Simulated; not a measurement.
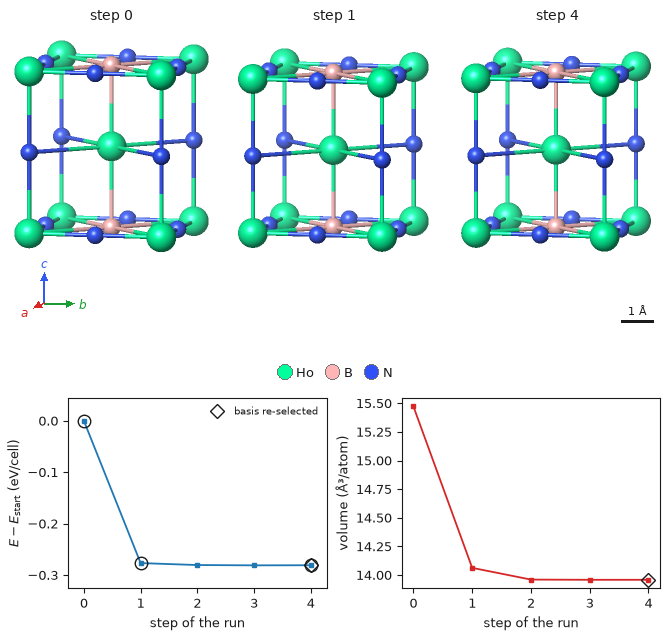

Frames of a relaxation of crystalline Ho2BN3 (a generated structure, set up in P4/mmm) (coarse preliminary run), marked on the history of the run. A ball-and-stick model of the cell of the calculation, seen slightly off an axis.

All numbers below come from DFT PBE, scalar-relativistic, plane waves, PAW; 4f electrons in the core of a trivalent norm-conserving potential. Set-up: plane-wave cutoff 690 eV; k-point mesh 4 × 4 × 4; occupations gaussian; smearing width 0.1 eV; no spin polarisation; cell and atoms relaxed; force threshold 0.04 eV/Å; at most 70 steps.

Question: Describe the path.

Answer: The energy falls by 0.281 eV per cell of the calculation in 3 accepted moves (4 points after the start). All forces vanish by symmetry, so only the cell relaxes. Pressure: −9.00 GPa at the start and 0.00 GPa at the end. At 1 point the geometry stayed and the basis and grid were re-selected for the new cell (energy shift of 0.2 meV per cell of the calculation at most each time). The atoms keep their places relative to the cell (all moves are under 0.005 Å). The drawn cell changes as follows: a = b 4.262 → 4.143 Å (−2.8 %), c 5.110 → 4.880 Å (−4.5 %); the volume changes by −9.8 %. Among the contacts that change: Ho–N 2.555 → 2.440 Å, B–Ho 2.555 → 2.440 Å, B–Ho 3.014 → 2.929 Å, Ho–N 3.014 → 2.929 Å. The space group stays P4/mmm (No. 123). The run took 61 s on 1 thread of Arm Neoverse N1 (shared host), peak memory 0.4 GiB. From step 0 to 1: volume −9.1 %, energy −0.277 eV per cell of the calculation. From step 1 to 4: volume −0.7 %, energy −4.2 meV per cell of the calculation.
